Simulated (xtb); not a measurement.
## Run report: C3H4SSi, frequency calculation (part 1 of 2)

System: C3H4SSi.
Method: GFN2-xTB, ALPB solvent ch2cl2 (xtb 6.7.1).

The geometry was optimised with GFN2-xTB/ALPB(ch2cl2).

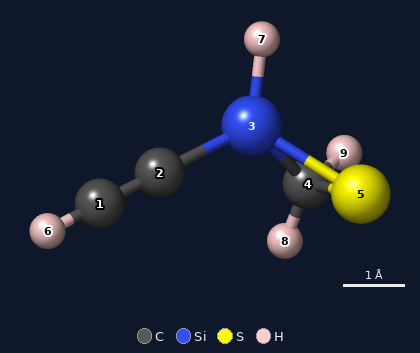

**Figure 1.** The structure as given in the input (ball-and-stick view, seen at a tilt; atoms are numbered from 1 in the order of the input). Bond lengths as drawn: C–C 1.20 Å, C–H 1.05 to 1.08 Å, C–S 1.86 Å, C–Si 1.84 to 1.87 Å, H–Si 1.45 Å and S–Si 2.16 Å.

Key numbers

| quantity | value |
| --- | --- |
| outcome | converged |
| electrons treated | 26 |
| total energy | −13.344840 hartree |
| dispersion energy | −0.006046 hartree |
| solvation energy | −0.010604 hartree |
| basis functions | 36 |
| HOMO | −9.87 eV |
| LUMO | −6.85 eV |
| zero-point energy | 0.054383 hartree |
| dipole moment | 4.51 D |
| wavenumbers, lowest and highest | 95 and 3355 cm⁻¹ |
| hardware | 1 thread of AMD EPYC (Zen 3), 176 GiB of memory available, shared host |
| wall time | 0.57 s |
| peak memory | 0.069 GiB |

Input (coord)
```
$coord
     -1.627375446744     -3.908123701077      2.574128235181  c
     -1.396413119792     -1.911514666843      1.510042351666  c
     -1.020376518253      1.158213141783     -0.062153092239  si
      1.865443143924      1.548762839960     -2.070062688699  c
      2.323323783921      3.238007920024      0.982865454679  s
     -1.821771573184     -5.660353352875      3.494897289405  h
     -3.222436576757      2.704009111727     -0.544316712937  h
      3.191785219015      0.010771438910     -2.295563707150  h
      1.867313972788      2.833209686868     -3.659190078680  h
$end
```

Command:
```bash
xtb coord --hess --alpb ch2cl2 --json --gfn 2 | tee xtb.out
```

Output
```
* xtb version 6.7.1
   ID    Z sym.   atoms
    1    6 c      1, 2, 4
    2   14 si     3
    3   16 s      5
    4    1 h      6-9

           -------------------------------------------------
          |                Calculation Setup                |
           -------------------------------------------------

          program call               : xtb coord --hess --alpb ch2cl2 --json --gfn 2
          coordinate file            : coord
          omp threads                :                     1

           -------------------------------------------------
          |                 G F N 2 - x T B                 |
           -------------------------------------------------

      * Hamiltonian:
        H0-scaling (s, p, d)           1.850000    2.230000    2.230000
        zeta-weighting                 0.500000
      * Dispersion:
        s8                             2.700000
        a1                             0.520000
        a2                             5.000000
        s9                             5.000000
      * Repulsion:
        kExp                           1.500000    1.000000
        rExp                           1.000000
      * Coulomb:
        alpha                          2.000000
        third order                    shell-resolved
        anisotropic                    true
        a3                             3.000000
        a5                             4.000000
        cn-shift                       1.200000
        cn-exp                         4.000000
        max-rad                        5.000000

      * Solvation model:               ALPB
        Solvent                        ch2cl2
        Parameter file                 internal GFN2-xTB/ALPB
        Dielectric constant                8.9300E+00
        Reference state                gsolv [1 M gas/solution]
        Free energy shift                  4.1487E-03 Eh       2.6033E+00 kcal/mol
        Temperature                        2.9815E+02 K
        Density                            1.3300E+00 kg/L
        Solvent mass                       8.4930E+01 g/mol
        Interaction kernel             P16
        Born radius scaling (c1)           1.5691E+00
        Born radii integrator          GBOBC
        Born offset                        0.0000E+00 a0       0.0000E+00 AA
        H-bond correction              false
        Ion screening                  false
        Surface tension                    1.0000E-05 Eh       1.5569E+01 dyn/cm
        Grid points                               230 per atom

          ...................................................
          :                      SETUP                      :
          :.................................................:
          :  # basis functions                  36          :
          :  # atomic orbitals                  34          :
          :  # shells                           16          :
          :  # electrons                        26          :
          :  max. iterations                   250          :
          :  Hamiltonian                  GFN2-xTB          :
          :  restarted?                      false          :
          :  GBSA solvation                   true          :
          :  PC potential                    false          :
          :  electronic temp.          300.0000000     K    :
          :  accuracy                    1.0000000          :
          :  -> integral cutoff          0.2500000E+02      :
          :  -> integral neglect         0.1000000E-07      :
          :  -> SCF convergence          0.1000000E-05 Eh   :
          :  -> wf. convergence          0.1000000E-03 e    :
          :  Broyden damping             0.4000000          :
          :  net charge                          0          :
          :  unpaired electrons                  0          :
          ...................................................

 iter      E             dE          RMSdq      gap      omega  full diag
   1    -13.4741651 -0.134742E+02  0.937E+00    4.34       0.0  T
   2    -13.5477572 -0.735921E-01  0.480E+00    3.02       1.0  T
   3    -13.5370859  0.106714E-01  0.325E+00    3.43       1.0  T
   4    -13.5566662 -0.195803E-01  0.137E+00    2.86       1.0  T
   5    -13.5674500 -0.107839E-01  0.769E-01    2.97       1.0  T
   6    -13.5680747 -0.624696E-03  0.609E-01    3.09       1.0  T
   7    -13.5688000 -0.725267E-03  0.279E-01    3.06       1.0  T
   8    -13.5688551 -0.550686E-04  0.103E-01    3.01       1.0  T
   9    -13.5688616 -0.652223E-05  0.515E-02    3.03       1.0  T
  10    -13.5688656 -0.400241E-05  0.143E-02    3.03       2.3  T
  11    -13.5688658 -0.245559E-06  0.404E-03    3.03       8.3  T
  12    -13.5688659 -0.216293E-07  0.217E-03    3.03      15.4  T
  13    -13.5688659 -0.622346E-08  0.757E-04    3.03      44.1  T
  14    -13.5688659 -0.963585E-10  0.261E-04    3.03     127.5  T

   *** convergence criteria satisfied after 14 iterations ***

         #    Occupation            Energy/Eh            Energy/eV
      -------------------------------------------------------------
         1        2.0000           -0.7622653             -20.7423
       ...           ...                  ...                  ...
         7        2.0000           -0.4724474             -12.8559
         8        2.0000           -0.4568568             -12.4317
         9        2.0000           -0.4466103             -12.1529
        10        2.0000           -0.4439527             -12.0806
        11        2.0000           -0.4275096             -11.6331
        12        2.0000           -0.3816186             -10.3844
        13        2.0000           -0.3628006              -9.8723 (HOMO)
        14                         -0.2515824              -6.8459 (LUMO)
        15                         -0.2337997              -6.3620
        16                         -0.1939515              -5.2777
        17                         -0.1766855              -4.8079
        18                         -0.1697453              -4.6190
       ...                                ...                  ...
        34                          1.3392824              36.4437
      -------------------------------------------------------------
                  HL-Gap            0.1112182 Eh            3.0264 eV
             Fermi-level           -0.3071915 Eh           -8.3591 eV

 SCC (total)                   0 d,  0 h,  0 min,  0.010 sec
 SCC setup                      ...        0 min,  0.000 sec (  3.210%)
 Dispersion                     ...        0 min,  0.000 sec (  0.593%)
 classical contributions        ...        0 min,  0.000 sec (  0.137%)
 integral evaluation            ...        0 min,  0.001 sec ( 14.173%)
 iterations                     ...        0 min,  0.006 sec ( 53.432%)
 molecular gradient             ...        0 min,  0.003 sec ( 26.534%)
 printout                       ...        0 min,  0.000 sec (  1.631%)

         :::::::::::::::::::::::::::::::::::::::::::::::::::::
         ::                     SUMMARY                     ::
         :::::::::::::::::::::::::::::::::::::::::::::::::::::
         :: total energy             -13.344840485044 Eh    ::
         :: total w/o Gsasa/hb       -13.338223549316 Eh    ::
         :: gradient norm              0.000276917824 Eh/a0 ::
         :: HOMO-LUMO gap              3.026401487286 eV    ::
         ::.................................................::
         :: SCC energy               -13.568860766877 Eh    ::
         :: -> isotropic ES            0.030175893926 Eh    ::
         :: -> anisotropic ES         -0.004817442037 Eh    ::
         :: -> anisotropic XC          0.013042679485 Eh    ::
         :: -> dispersion             -0.006045952308 Eh    ::
         :: -> Gsolv                  -0.010604026495 Eh    ::
         ::    -> Gelec               -0.003987090766 Eh    ::
         ::    -> Gsasa               -0.010765633089 Eh    ::
         ::    -> Ghb                  0.000000000000 Eh    ::
         ::    -> Gshift               0.004148697361 Eh    ::
         :: repulsion energy           0.224020281833 Eh    ::
         :: add. restraining           0.000000000000 Eh    ::
         :: total charge               0.000000000000 e     ::
         :::::::::::::::::::::::::::::::::::::::::::::::::::::

           -------------------------------------------------
          |                Numerical Hessian                |
           -------------------------------------------------
step length          :   0.00500
SCC accuracy         :   0.30000
Hessian scale factor :   1.00000
frozen atoms in %    :   0.00000    0
RMS gradient         :   0.00028
estimated CPU  time      0.01 min

writing file <hessian>.

 projected vibrational frequencies (cm⁻¹)
eigval :       -0.00    -0.00    -0.00     0.00     0.00     0.00
eigval :       94.83   116.97   259.46   273.02   442.67   477.18
eigval :      565.52   602.79   671.94   675.80   684.19   763.13
eigval :      861.59   918.64  1013.83  1407.58  2195.12  2393.93
eigval :     3042.53  3055.39  3355.13
           -------------------------------------------------
          |                Property Printout                |
           -------------------------------------------------

    * Orbital Energies and Occupations
```
